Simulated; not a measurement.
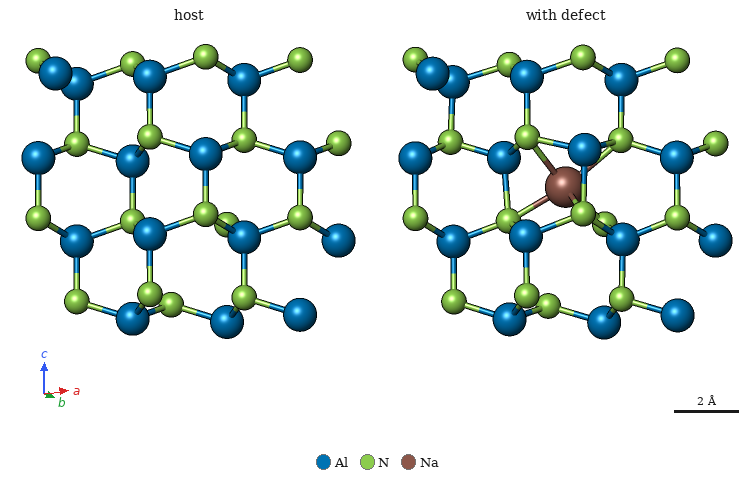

Left: perfect AlN. Right: the same region with one point defect, after relaxing the atoms in a supercell of 96 sites. A ball-and-stick model of the atoms within 6.0 Å of one point, in a slice 3.4 Å thick across the line of sight, seen from a free direction.

These are results of DFT, PBEsol, PAW, plane waves, not measurements. Set-up: plane-wave cutoff 420 eV; k-point mesh 1 × 1 × 1; mesh shifted by (0.25, 0.25, 0.25); collinear spin. Fermi-Dirac smearing of 0.01 eV. The axes drawn are those of the host's conventional cell.

> What kind of defect was made?

An extra sodium atom is put between the host's atoms (an interstitial).

The charge state of the cell is 0.

> How does the lattice respond?

The Na atom starts with 3 N at 1.82 to 1.83 Å, 3 Al at 1.82 to 1.83 Å around its place and ends with 6 N at 2.10 to 2.30 Å, 6 Al at 2.22 to 2.51 Å. Of the host's atoms, an aluminium atom moves furthest from its site, by 0.23 Å. The Na atom itself moves 0.82 Å from where it was put. The cell's net moment is 0.96 μB.

Cost: the PBEsol relaxation behind this (97 atoms in its input) took 8.5 s on one NVIDIA GB200 GPU, with 8 threads of Arm Neoverse V2. Launch command: `dft run in.yaml --threads 8 --pin off --max-ram 118750MiB --runs-dir r --events-out ev --progress --plain --backend cuda --devices 0, --max-vram 170GiB`. The machine was shared, and the program was a development build.
